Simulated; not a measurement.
Nudged elastic band, with input and output: C$_{18}$HN (part 1 of 3)

System: C$_{18}$HN (slab, 20 atoms in the cell).
Method: DFT PBE, scalar-relativistic, plane waves, PAW, PAW set soft_1, no spin polarisation.

It belongs to a series of runs on one base structure; here: band between the two ends. Figures and captions count atoms from 1; the log counts them from 0 in places.

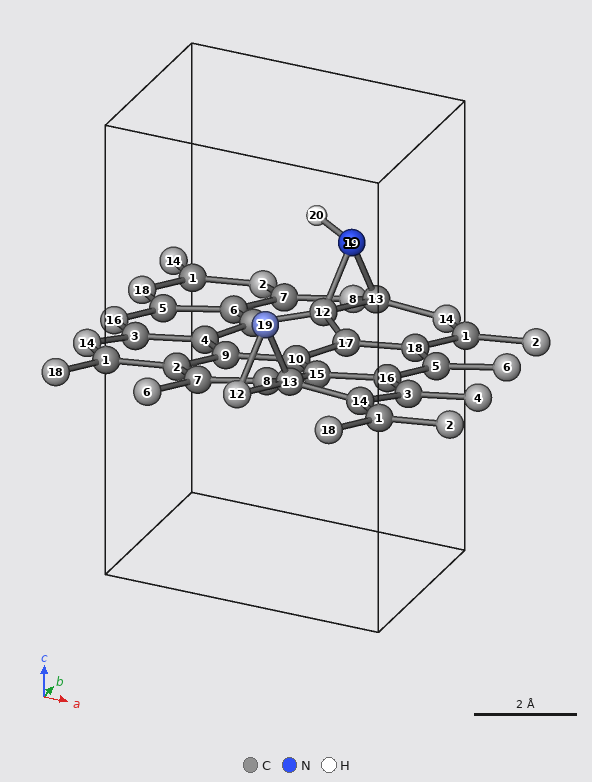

The structure as given in the input (ball-and-stick view of the cell of the calculation, with the vacuum cut short, seen slightly off an axis; neighbours outside the cell are drawn fainter; atoms are numbered from 1 in the order of the input). An atom can appear more than once, as a periodic image. Near neighbours in the periodic cell (some may lie outside the picture): C has 3 C at 1.39 to 1.47 Å; C has 3 C at 1.47 to 1.52 Å and 1 N at 1.49 Å; N has 2 C at 1.49 Å and 1 H at 1.03 Å; H has 1 N at 1.03 Å.

**Results in brief**

| quantity | value |
| --- | --- |
| outcome | converged |
| highest image above the start | 3.573 eV |
| highest image above the end | 0.550 eV |
| electrons treated | 78 |
| hardware | 1 thread of Intel Xeon (Sapphire Rapids), 192 GiB of memory available, shared host |
| wall time | 35 min |
| peak memory | 1.1 GiB |

**Remarks**

The k-point mesh may be coarse for a cell of this size, so the results may not be converged.

**Input**
```yaml
crystal:
  lattice:
    - [7.398, 0.0, 0.0]
    - [-3.699, 6.406856, 0.0]
    - [0.0, 0.0, 13.0]
  atoms:
    - { symbol: C, position: [0.00379725, -0.00059161, 0.07636332] }
    - { symbol: C, position: [0.2267748, 0.10999061, 0.07204938] }
    - { symbol: C, position: [0.00523687, 0.33100288, 0.0714072] }
    - { symbol: C, position: [0.22496418, 0.44100644, 0.07143665] }
    - { symbol: C, position: [0.0027418, 0.66192416, 0.07205048] }
    - { symbol: C, position: [0.22585712, 0.77268079, 0.07601912] }
    - { symbol: C, position: [0.33913413, -0.00076727, 0.07601495] }
    - { symbol: C, position: [0.55648555, 0.11013464, 0.07906778] }
    - { symbol: C, position: [0.336792, 0.32979264, 0.07176999] }
    - { symbol: C, position: [0.5601892, 0.44090994, 0.0714101] }
    - { symbol: C, position: [0.33230611, 0.6617779, 0.07907704] }
    - { symbol: C, position: [0.55587286, 0.76755185, 0.10257842] }
    - { symbol: C, position: [0.67427818, 0.00436317, 0.1025708] }
    - { symbol: C, position: [0.89833504, 0.1108227, 0.07911884] }
    - { symbol: C, position: [0.6699136, 0.33090692, 0.07143338] }
    - { symbol: C, position: [0.89295652, 0.44212155, 0.07176925] }
    - { symbol: C, position: [0.67346973, 0.66108971, 0.0791294] }
    - { symbol: C, position: [0.89034734, 0.77250515, 0.07636855] }
    - { symbol: "N", position: [0.62200378, 0.88595829, 0.20137341] }
    - { symbol: H, position: [0.49387896, 0.88595644, 0.23206937] }
basis:
  ecutwfc: 420.0
kpoints:
  mp_grid: { grid: [2, 2, 1] }
hamiltonian:
  xc: pbe
  pseudopotentials: { kind: paw, paw: { folder: soft_1 } }
scf:
  occupations: { method: fermi_dirac, width: 0.02 }
  lower_state_search: "off"
neb:
  images: 5
  f_tol: 0.05
  initial_path: idpp
  max_iterations: 48
  final_atoms:
    - { symbol: C, position: [0.00253139, -0.0020969, 0.07050263] }
    - { symbol: C, position: [0.22459852, 0.10954858, 0.06883252] }
    - { symbol: C, position: [0.0023466, 0.33165495, 0.06367249] }
    - { symbol: C, position: [0.22386517, 0.44379651, 0.06453421] }
    - { symbol: C, position: [0.00111116, 0.66191003, 0.06787749] }
    - { symbol: C, position: [0.22281833, 0.77311717, 0.06649983] }
    - { symbol: C, position: [0.33525926, -0.0030886, 0.06951238] }
    - { symbol: C, position: [0.55120718, 0.10462305, 0.07712466] }
    - { symbol: C, position: [0.33490563, 0.33181126, 0.06933817] }
    - { symbol: C, position: [0.55475044, 0.44508974, 0.07481068] }
    - { symbol: C, position: [0.33030598, 0.66233153, 0.07166697] }
    - { symbol: C, position: [0.55247743, 0.76964846, 0.09777491] }
    - { symbol: C, position: [0.67324144, 0.00411862, 0.09354285] }
    - { symbol: C, position: [0.89490795, 0.1104119, 0.07074866] }
    - { symbol: C, position: [0.66759248, 0.33127786, 0.09460281] }
    - { symbol: C, position: [0.89461467, 0.44336409, 0.07010622] }
    - { symbol: C, position: [0.66936647, 0.66269416, 0.0774373] }
    - { symbol: C, position: [0.88940698, 0.77374551, 0.07304176] }
    - { symbol: "N", position: [0.61607896, 0.89485637, 0.19177504] }
    - { symbol: H, position: [0.67342874, 1.3363708, 0.18121385] }
  order_check: true
```

Launched with:
```bash
dft run input.yaml --threads 1 --pin off --max-ram 3072MiB --backend cpu --events-out ev --progress --plain --runs-dir out
```

**Log**
```
Warning: neb: disabling space-group detection — the band's intermediate images generally break the endpoint symmetry, so no spatial operation reduces the k-mesh or symmetrises the density, except that a semilocal band can use its path's symmetry ahead of convergence; time reversal is kept, so that k and −k are solved as one point where they differ and the mesh holds both, and exact exchange and, on two spinor components, a DFT+U term hold to it where the run has them: on two components no moment then forms, and a state that bears one, which a typed moment (crystal.atoms[].spin; refused beside efield: under a hybrid functional) reaches, can lie lower, under hf by electronvolts; crystal.symmetry.detect: false (a key that needs symmetry detection or time reversal refuses this as the deck is read) with time_reversal: false beside it drops time reversal too
Engine: dft, x86_64-unknown-linux-gnu
Pseudopotentials: kind: paw
Pseudopotential: C, paw, valence charge 4, recommended cutoff 420 eV (normal), [file]
Pseudopotential: N, paw, valence charge 5, recommended cutoff 420 eV (normal), [file]
Pseudopotential: H, paw, valence charge 1, recommended cutoff 420 eV (normal), [file]
Functional definition: PBE
  parameter kappa = 0.804
  parameter beta = 0.06672455060314922
  exchange = pbe_x(kappa = kappa, mu = beta*pi^2/3)
  correlation = pbe_c(beta = beta)
NEB image 0
Crystal: 20 atoms, lattice volume = 616.173 Å³
Basis set: ecut = 420 eV, 12055 PW (Γ), exchange–correlation on 100×100×180 points (8 copies of the dense FFT grid, shifted against one another)
Bands: 59, of which v1, the nominal top of the filled ones, is band 39 counted from 1 (38 counted from 0)
Symmetry: 1 space group operations
k-points: 4
Non-local potential: C, projectors of the file, l = 0: 2, l = 1: 2, l = 2: 1
Non-local potential: N, projectors of the file, l = 0: 2, l = 1: 2, l = 2: 1
Non-local potential: H, projectors of the file, l = 0: 2, l = 1: 1
PAW form: soft (Blöchl's): semilocal exchange-correlation on the pseudo side does not see the compensation charge
PAW one-centre angular grid: C, 110 points (default); XC on 64 Gauss nodes
PAW one-centre angular grid: N, 110 points (default); XC on 64 Gauss nodes
PAW one-centre angular grid: H, 110 points (default); XC on 64 Gauss nodes
Initial density: superposition of atomic densities (neutral atoms: chi_scale 0, normalization atom)
Initial wavefunctions: pseudopotential atomic-orbital guess
Functional: x = pbe(κ = 0.804, μ = 0.2195149727645171), c = pbe(β = 0.06672455060314922)
SCF iter   1: F=—  HF=-4925.189464 eV  |F-HF|=—  |Δ(HF+E_count)|=         —  Δρ=6.83e-2  dr2=2.61e1  ethr=3.10e-3  ⟨swp⟩=9.5  Hψ=1407  notcnv=0  defer=28
preconditioner: auto → Resta (q_TF=auto, 1.933 Å⁻¹)  ε∞=1.7  [insulator: Δε(μ)=0.325 eV  Ē_g=16.196 eV  σ=0.020 eV  W_gap=1.00  n_scr=66 (ndim 8)  ℏωp=13.2 eV  f_vac=0.648  D(μ)=0.01/eV (n_scr^D=0)  ε∞_Penn≈1.7  vacuum switching on, ρ_ref=1.9e-2 e/Å³]
SCF iter   2: F=—  HF=-4915.641276 eV  |F-HF|=—  |Δ(HF+E_count)|=    9.55e0  Δρ=2.87e-2  dr2=4.08e0  ethr=3.10e-3  ⟨swp⟩=3.8  Hψ=535  notcnv=0  defer=58
SCF iter   3: F=—  HF=-4914.444963 eV  |F-HF|=—  |Δ(HF+E_count)|=    1.20e0  Δρ=1.22e-2  dr2=1.09e0  ethr=3.10e-3  ⟨swp⟩=3.5  Hψ=369  notcnv=0  defer=58
SCF iter   4: F=—  HF=-4914.167213 eV  |F-HF|=—  |Δ(HF+E_count)|=   2.78e-1  Δρ=3.32e-3  dr2=2.82e-2  ethr=1.40e-3  ⟨swp⟩=4.0  Hψ=470  notcnv=0  defer=55
SCF iter   5: F=—  HF=-4914.172848 eV  |F-HF|=—  |Δ(HF+E_count)|=   5.63e-3  Δρ=9.30e-4  dr2=8.34e-3  ethr=3.61e-5  ⟨swp⟩=3.2  Hψ=349  notcnv=0  defer=55
SCF iter   6: F=—  HF=-4914.171487 eV  |F-HF|=—  |Δ(HF+E_count)|=   1.36e-3  Δρ=2.39e-4  dr2=4.58e-4  ethr=1.07e-5  ⟨swp⟩=2.0  Hψ=316  notcnv=0  defer=55
SCF iter   7: F=—  HF=-4914.171536 eV  |F-HF|=—  |Δ(HF+E_count)|=   4.94e-5  Δρ=8.24e-5  dr2=4.01e-5  ethr=5.87e-7  ⟨swp⟩=2.0  Hψ=325  notcnv=0  defer=55
SCF iter   8: F=—  HF=-4914.171443 eV  |F-HF|=—  |Δ(HF+E_count)|=   9.28e-5  Δρ=3.88e-5  dr2=9.90e-6  ethr=5.14e-8  ⟨swp⟩=2.2  Hψ=349  notcnv=0  defer=55
SCF iter   9: F=—  HF=-4914.171444 eV  |F-HF|=—  |Δ(HF+E_count)|=   6.64e-7  Δρ=1.32e-5  dr2=7.91e-7  ethr=1.27e-8  ⟨swp⟩=2.0  Hψ=293  notcnv=0  defer=55
SCF iter  10: F=—  HF=-4914.171444 eV  |F-HF|=—  |Δ(HF+E_count)|=   2.93e-7  Δρ=6.23e-6  dr2=2.23e-7  ethr=1.28e-10  ⟨swp⟩=5.0  Hψ=860  notcnv=0
SCF iter  11: F=-4914.171444 eV  HF=-4914.171444 eV  |F-HF|=2.28e-9  |Δ(HF+E_count)|=   4.34e-9  Δρ=1.88e-6  dr2=1.69e-8  ethr=1.28e-10  ⟨swp⟩=4.2  Hψ=707  notcnv=0
SCF 1 converged in 11 iterations: F = -4914.171444 eV  dr2 = 1.69e-8
  greatest PAW one-centre occupation: 0.813 electrons in one spin orbital (limit 2), on the N atom at site 18 (counted from 0), in its partial waves of l = 0
NSCF: frozen V_eff on 4 k-points
NEB image 6
SCF iter   1: F=—  HF=-4921.934867 eV  |F-HF|=—  |Δ(HF+E_count)|=         —  Δρ=6.87e-2  dr2=2.71e1  ethr=3.10e-3  ⟨swp⟩=8.8  Hψ=1348  notcnv=0  defer=28
preconditioner: auto → Resta (q_TF=auto, 1.933 Å⁻¹)  ε∞=1.7  [insulator: Δε(μ)=0.761 eV  Ē_g=15.984 eV  σ=0.020 eV  W_gap=1.00  n_scr=66 (ndim 8)  ℏωp=13.2 eV  f_vac=0.650  D(μ)=0.00/eV (n_scr^D=0)  ε∞_Penn≈1.7  vacuum switching on, ρ_ref=1.9e-2 e/Å³]
SCF iter   2: F=—  HF=-4914.419607 eV  |F-HF|=—  |Δ(HF+E_count)|=    7.52e0  Δρ=4.92e-2  dr2=2.35e1  ethr=3.10e-3  ⟨swp⟩=3.5  Hψ=533  notcnv=0  defer=59
SCF iter   3: F=—  HF=-4918.337230 eV  |F-HF|=—  |Δ(HF+E_count)|=    3.92e0  Δρ=5.31e-2  dr2=2.96e1  ethr=3.10e-3  ⟨swp⟩=4.8  Hψ=675  notcnv=0  defer=57
SCF iter   4: F=—  HF=-4912.531732 eV  |F-HF|=—  |Δ(HF+E_count)|=    5.81e0  Δρ=2.48e-2  dr2=7.15e0  ethr=3.10e-3  ⟨swp⟩=4.8  Hψ=495  notcnv=0  defer=57
SCF iter   5: F=—  HF=-4911.334302 eV  |F-HF|=—  |Δ(HF+E_count)|=    1.20e0  Δρ=1.12e-2  dr2=1.27e0  ethr=3.10e-3  ⟨swp⟩=2.0  Hψ=308  notcnv=0  defer=57
SCF iter   6: F=—  HF=-4911.176638 eV  |F-HF|=—  |Δ(HF+E_count)|=   1.58e-1  Δρ=4.80e-3  dr2=2.52e-1  ethr=1.62e-3  ⟨swp⟩=3.8  Hψ=332  notcnv=0  defer=56
SCF iter   7: F=—  HF=-4911.152526 eV  |F-HF|=—  |Δ(HF+E_count)|=   2.41e-2  Δρ=2.15e-3  dr2=3.95e-2  ethr=3.23e-4  ⟨swp⟩=4.8  Hψ=326  notcnv=0  defer=52
SCF iter   8: F=—  HF=-4911.150922 eV  |F-HF|=—  |Δ(HF+E_count)|=   1.60e-3  Δρ=1.83e-3  dr2=3.43e-2  ethr=5.06e-5  ⟨swp⟩=2.2  Hψ=244  notcnv=0  defer=52
SCF iter   9: F=—  HF=-4911.148062 eV  |F-HF|=—  |Δ(HF+E_count)|=   2.86e-3  Δρ=4.01e-4  dr2=1.78e-3  ethr=4.39e-5  ⟨swp⟩=1.2  Hψ=185  notcnv=0  defer=52
SCF iter  10: F=—  HF=-4911.147940 eV  |F-HF|=—  |Δ(HF+E_count)|=   1.22e-4  Δρ=2.92e-4  dr2=8.31e-4  ethr=2.28e-6  ⟨swp⟩=2.2  Hψ=304  notcnv=0  defer=52
SCF iter  11: F=—  HF=-4911.147865 eV  |F-HF|=—  |Δ(HF+E_count)|=   7.44e-5  Δρ=3.32e-5  dr2=9.10e-6  ethr=1.07e-6  ⟨swp⟩=1.8  Hψ=187  notcnv=0  defer=52
SCF iter  12: F=—  HF=-4911.147791 eV  |F-HF|=—  |Δ(HF+E_count)|=   7.45e-5  Δρ=3.55e-5  dr2=1.29e-5  ethr=1.17e-8  ⟨swp⟩=2.0  Hψ=342  notcnv=0  defer=52
SCF iter  13: F=—  HF=-4911.147790 eV  |F-HF|=—  |Δ(HF+E_count)|=   7.20e-7  Δρ=1.61e-5  dr2=2.59e-6  ethr=1.17e-8  ⟨swp⟩=1.0  Hψ=184  notcnv=0  defer=52
SCF iter  14: F=—  HF=-4911.147790 eV  |F-HF|=—  |Δ(HF+E_count)|=   1.64e-7  Δρ=4.42e-6  dr2=1.94e-7  ethr=3.32e-9  ⟨swp⟩=1.2  Hψ=185  notcnv=0  defer=52
SCF iter  15: F=-4911.147790 eV  HF=-4911.147790 eV  |F-HF|=1.73e-10  |Δ(HF+E_count)|=   4.76e-9  Δρ=6.45e-7  dr2=1.75e-9  ethr=1.28e-10  ⟨swp⟩=4.0  Hψ=714  notcnv=0
[...]
  greatest PAW one-centre occupation: 0.828 electrons in one spin orbital (limit 2), on the N atom at site 18 (counted from 0), in its partial waves of l = 0
NSCF: frozen V_eff on 4 k-points
NEB end point (image 0): max|allowed force component| = 8.732e-3 eV/Å (the criterion of neb.relax_end_points is 1.000e-2)
NEB end point (image 6): max|allowed force component| = 1.372e-2 eV/Å (the criterion of neb.relax_end_points is 1.000e-2)
NEB image 1
preconditioner: auto → Resta (q_TF=auto, 1.933 Å⁻¹)  ε∞=1.7  [insulator: Δε(μ)=0.308 eV  Ē_g=16.046 eV  σ=0.020 eV  W_gap=1.00  n_scr=66 (ndim 8)  ℏωp=13.2 eV  f_vac=0.645  D(μ)=0.02/eV (n_scr^D=0)  ε∞_Penn≈1.7  vacuum switching on, ρ_ref=1.9e-2 e/Å³]
  greatest PAW one-centre occupation: 0.809 electrons in one spin orbital (limit 2), on the N atom at site 18 (counted from 0), in its partial waves of l = 0
NEB image 2
preconditioner: auto → Resta (q_TF=auto, 1.933 Å⁻¹)  ε∞=1.7  [insulator: Δε(μ)=0.294 eV  Ē_g=15.910 eV  σ=0.020 eV  W_gap=1.00  n_scr=66 (ndim 8)  ℏωp=13.2 eV  f_vac=0.643  D(μ)=0.03/eV (n_scr^D=0)  ε∞_Penn≈1.7  vacuum switching on, ρ_ref=1.8e-2 e/Å³]
  greatest PAW one-centre occupation: 0.819 electrons in one spin orbital (limit 2), on the N atom at site 18 (counted from 0), in its partial waves of l = 0
NEB image 3
preconditioner: auto → Resta (q_TF=auto, 1.933 Å⁻¹)  ε∞=1.7  [insulator: Δε(μ)=0.255 eV  Ē_g=15.793 eV  σ=0.020 eV  W_gap=1.00  n_scr=66 (ndim 8)  ℏωp=13.2 eV  f_vac=0.642  D(μ)=0.08/eV (n_scr^D=0)  ε∞_Penn≈1.7  vacuum switching on, ρ_ref=1.8e-2 e/Å³]
NEB image 4
preconditioner: auto → Resta (q_TF=auto, 1.933 Å⁻¹)  ε∞=1.7  [insulator: Δε(μ)=0.201 eV  Ē_g=15.761 eV  σ=0.020 eV  W_gap=0.99  n_scr=66 (ndim 8)  ℏωp=13.2 eV  f_vac=0.643  D(μ)=0.33/eV (n_scr^D=0)  ε∞_Penn≈1.7  vacuum switching on, ρ_ref=1.8e-2 e/Å³]
NEB image 5
preconditioner: auto → Resta (q_TF=auto, 1.933 Å⁻¹)  ε∞=1.7  [insulator: Δε(μ)=0.586 eV  Ē_g=15.829 eV  σ=0.020 eV  W_gap=1.00  n_scr=66 (ndim 8)  ℏωp=13.2 eV  f_vac=0.646  D(μ)=0.00/eV (n_scr^D=0)  ε∞_Penn≈1.7  vacuum switching on, ρ_ref=1.8e-2 e/Å³]
  greatest PAW one-centre occupation: 0.827 electrons in one spin orbital (limit 2), on the N atom at site 18 (counted from 0), in its partial waves of l = 0
NEB iter   1: max|band force component| = 3.283e0 eV/Å  barrier→ = 5.1034 eV  barrier← = 2.0797 eV  Δτ_max = 0.2000 Å  (95 SCF iters)
NEB image 1
Initial density: handed on by an earlier stage of this run
Initial wavefunctions: those handed on with the density
preconditioner: auto → Resta (q_TF=auto, 1.933 Å⁻¹)  ε∞=1.9  [insulator: Δε(μ)=0.244 eV  Ē_g=14.304 eV  σ=0.020 eV  W_gap=1.00  n_scr=66 (ndim 8)  ℏωp=13.2 eV  f_vac=0.684  D(μ)=0.11/eV (n_scr^D=0)  ε∞_Penn≈1.9  vacuum switching on, ρ_ref=1.5e-2 e/Å³]
  greatest PAW one-centre occupation: 0.810 electrons in one spin orbital (limit 2), on the N atom at site 18 (counted from 0), in its partial waves of l = 0
NEB image 2
preconditioner: auto → Resta (q_TF=auto, 1.933 Å⁻¹)  ε∞=1.9  [insulator: Δε(μ)=0.236 eV  Ē_g=14.194 eV  σ=0.020 eV  W_gap=0.99  n_scr=66 (ndim 8)  ℏωp=13.2 eV  f_vac=0.681  D(μ)=0.14/eV (n_scr^D=0)  ε∞_Penn≈1.9  vacuum switching on, ρ_ref=1.5e-2 e/Å³]
NEB image 3
preconditioner: auto → Resta (q_TF=auto, 1.933 Å⁻¹)  ε∞=1.9  [insulator: Δε(μ)=0.179 eV  Ē_g=14.131 eV  σ=0.020 eV  W_gap=0.98  n_scr=66 (ndim 8)  ℏωp=13.2 eV  f_vac=0.677  D(μ)=0.56/eV (n_scr^D=0)  ε∞_Penn≈1.9  vacuum switching on, ρ_ref=1.4e-2 e/Å³]
preconditioner: auto → LDOS  [insulator: Δε(μ)=0.101 eV  Ē_g=14.071 eV  σ=0.020 eV  W_gap=0.85  n_scr=66 (ndim 8)  ℏωp=13.2 eV  f_vac=0.677  D(μ)=4.18/eV (n_scr^D=22)  ε∞_Penn≈1.9  β→1.0]
  greatest PAW one-centre occupation: 0.824 electrons in one spin orbital (limit 2), on the N atom at site 18 (counted from 0), in its partial waves of l = 0
NEB image 4
preconditioner: auto → Resta (q_TF=auto, 1.933 Å⁻¹)  ε∞=1.9  [insulator: Δε(μ)=0.226 eV  Ē_g=14.122 eV  σ=0.020 eV  W_gap=0.99  n_scr=66 (ndim 8)  ℏωp=13.2 eV  f_vac=0.677  D(μ)=0.20/eV (n_scr^D=0)  ε∞_Penn≈1.9  vacuum switching on, ρ_ref=1.4e-2 e/Å³]
preconditioner: auto → LDOS  [insulator: Δε(μ)=0.053 eV  Ē_g=14.056 eV  σ=0.020 eV  W_gap=0.58  n_scr=66 (ndim 8)  ℏωp=13.2 eV  f_vac=0.677  D(μ)=8.54/eV (n_scr^D=36)  ε∞_Penn≈1.9  β→1.0]
NEB image 5
preconditioner: auto → Resta (q_TF=auto, 1.933 Å⁻¹)  ε∞=1.9  [insulator: Δε(μ)=0.388 eV  Ē_g=14.183 eV  σ=0.020 eV  W_gap=1.00  n_scr=66 (ndim 8)  ℏωp=13.2 eV  f_vac=0.681  D(μ)=0.00/eV (n_scr^D=0)  ε∞_Penn≈1.9  vacuum switching on, ρ_ref=1.5e-2 e/Å³]
NEB iter   2: max|band force component| = 2.417e0 eV/Å  barrier→ = 4.7290 eV  barrier← = 1.7053 eV  Δτ_max = 0.2000 Å  (49 SCF iters)
[... from here on the SCF iterations and repeated set-up lines of each step are left out, up to the last step ...]
NEB image 1
NEB image 2
NEB image 3
NEB image 4
NEB image 5
NEB iter   3: max|band force component| = 6.602e0 eV/Å  barrier→ = 4.4395 eV  barrier← = 1.4158 eV  Δτ_max = 0.1010 Å  (47 SCF iters)
NEB image 1
NEB image 2
NEB image 3
NEB image 4
NEB image 5
NEB iter   4: max|band force component| = 1.383e0 eV/Å  barrier→ = 4.2657 eV  barrier← = 1.2421 eV  Δτ_max = 0.2000 Å  (43 SCF iters)
```
